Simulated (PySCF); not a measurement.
**Run report: CH$_{5}$NOSi, excited-state calculation**

System: CH$_{5}$NOSi.
Method: TDDFT PBE0/def2-SVPD, vertical, gas phase, core orbitals frozen in the response (PySCF 2.14.0).

The geometry comes from this level: GFN2-xTB.

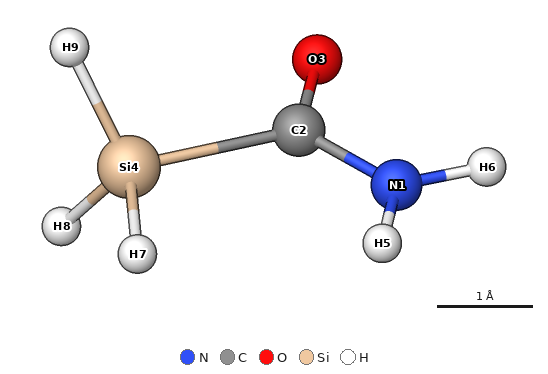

The structure as given in the input (ball-and-stick view, seen at a tilt; atoms are numbered from 1 in the order of the input). Bond lengths as drawn: C–N 1.35 Å, C–O 1.22 Å, C–Si 1.92 Å, H–N 1.00 to 1.01 Å and H–Si 1.46 to 1.47 Å.

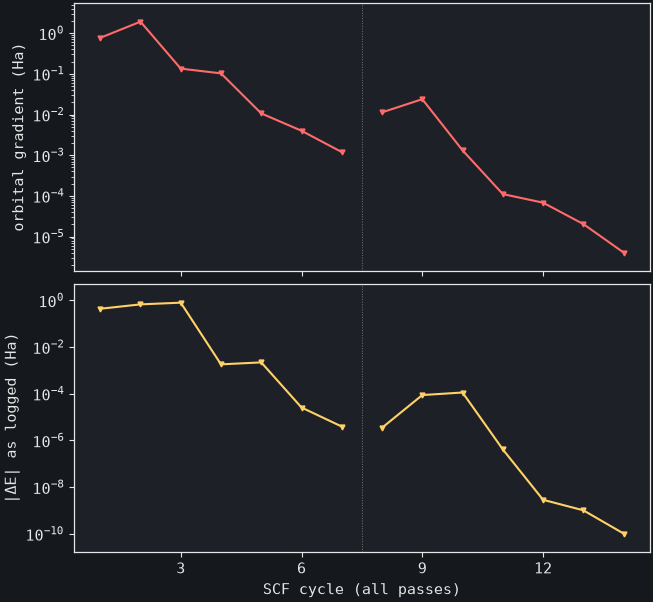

Convergence of the self-consistent field: orbital gradient and size of the energy change against the SCF cycle. The dotted line marks the change from a coarse to the final integration grid. The first 7 cycles use a coarse grid, the final grid takes over at cycle 8, and the field converges after 14 cycles in all.

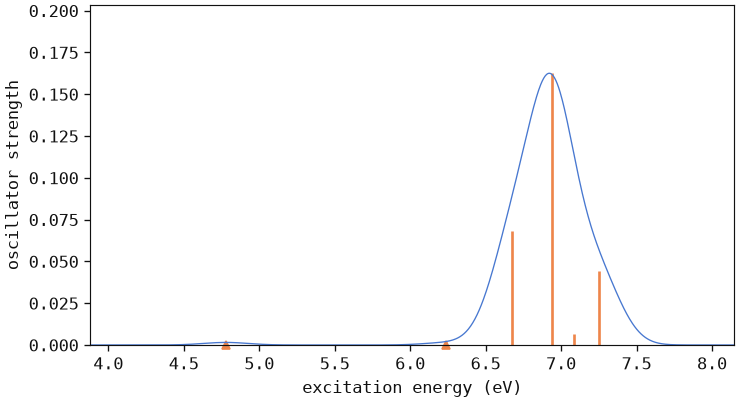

Computed excitations as sticks (degenerate states added up, dark ones marked on the axis), with a Gaussian envelope of 0.35 eV full width at half maximum, scaled to the tallest. Of the 6 states the lowest lies at 4.78 eV (f = 0.002); the strongest line is at 6.94 eV, or 179 nm (f = 0.163).

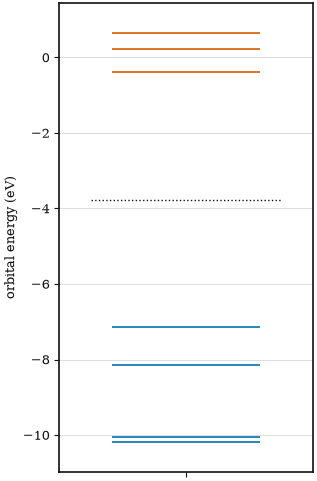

Orbital energies near the frontier; the dotted line parts filled from empty levels, and levels within 0.02 eV of each other stand side by side. Highest filled −7.15 eV, lowest empty −0.39 eV, 6.76 eV apart.

The input and output of the run follow.

### The input
```
{"job": {"kind": "uv", "xc": "PBE0", "basis": "def2-SVPD", "nstates": 6, "ntriplets": 2}, "charge": 0, "multiplicity": 1}
N     -1.450137    -0.256690    -0.431055
C     -0.549194     0.051981     0.529780
O     -0.894999     0.258457     1.677691
Si     1.303310     0.157224     0.035544
H     -1.174021    -0.428266    -1.380706
H     -2.429773    -0.317357    -0.194079
H      1.405598    -0.138013    -1.399599
H      2.035012    -0.832521     0.819264
H      1.767765     1.511179     0.317980
```

The first line tells a small driver script what to run in PySCF; the rest is the geometry in Å.

Launched with:
```bash
OMP_NUM_THREADS=1 python <driver script> task.json out
```

### What the program printed
```
coarse grid: 7960 points
cycle   1  E = -459.8809075986  dE =  4.347e-01  |g| = 7.663e-01  |ddm| = 3.370e+00
cycle   2  E = -459.2114170409  dE =  6.695e-01  |g| = 1.915e+00  |ddm| = 2.568e+00
cycle   3  E = -460.0037948449  dE = -7.924e-01  |g| = 1.344e-01  |ddm| = 2.121e+00
cycle   4  E = -460.0056039071  dE = -1.809e-03  |g| = 1.027e-01  |ddm| = 1.946e-01
cycle   5  E = -460.0078002630  dE = -2.196e-03  |g| = 1.066e-02  |ddm| = 8.963e-02
cycle   6  E = -460.0078259277  dE = -2.566e-05  |g| = 3.994e-03  |ddm| = 1.777e-02
cycle   7  E = -460.0078298486  dE = -3.921e-06  |g| = 1.196e-03  |ddm| = 5.482e-03
final grid: 72200 points
cycle   8  E = -460.0670248754  dE =  3.481e-06  |g| = 1.131e-02  |ddm| = 4.129e-02
cycle   9  E = -460.0669372167  dE =  8.766e-05  |g| = 2.385e-02  |ddm| = 2.623e-02
cycle  10  E = -460.0670497044  dE = -1.125e-04  |g| = 1.319e-03  |ddm| = 1.837e-02
cycle  11  E = -460.0670501175  dE = -4.131e-07  |g| = 1.111e-04  |ddm| = 1.364e-03
cycle  12  E = -460.0670501203  dE = -2.868e-09  |g| = 6.830e-05  |ddm| = 2.317e-04
cycle  13  E = -460.0670501214  dE = -1.016e-09  |g| = 2.039e-05  |ddm| = 7.746e-05
cycle  14  E = -460.0670501215  dE = -1.030e-10  |g| = 4.068e-06  |ddm| = 2.846e-05
converged SCF energy = -460.0670501215

Static polarisability (au): isotropic 53.368, principal 41.928 56.199 61.978

Singlet excitations
state   eV       nm        f      main configurations
  1   4.7785    259.5   0.00177   H->L 0.97
  2   6.2397    198.7   0.00154   H->L+1 0.95
  3   6.6780    185.7   0.06799   H->L+2 0.62, H-1->L 0.18, H->L+3 0.12
  4   6.9370    178.7   0.16256   H-1->L 0.51, H->L+2 0.33
  5   7.0874    174.9   0.00639   H-1->L+1 0.97
  6   7.2491    171.0   0.04454   H->L+3 0.74, H->L+4 0.17

Triplet excitations (Tamm-Dancoff, eV): 4.1454 4.9972
```

### Summary

| quantity | value |
| --- | --- |
| outcome | converged |
| total energy | −460.067050 hartree |
| HOMO | −7.15 eV |
| LUMO | −0.39 eV |
| dipole moment | 3.63 D |
| mean polarisability | 53.37 a.u. |
| lowest singlet excitation | 4.78 eV |
| hardware | 1 CPU thread, shared host |
| wall time | 7 s |
| peak memory | 0.56 GiB |

Hardware: one thread of Arm Neoverse V2. The machine was shared with other jobs.
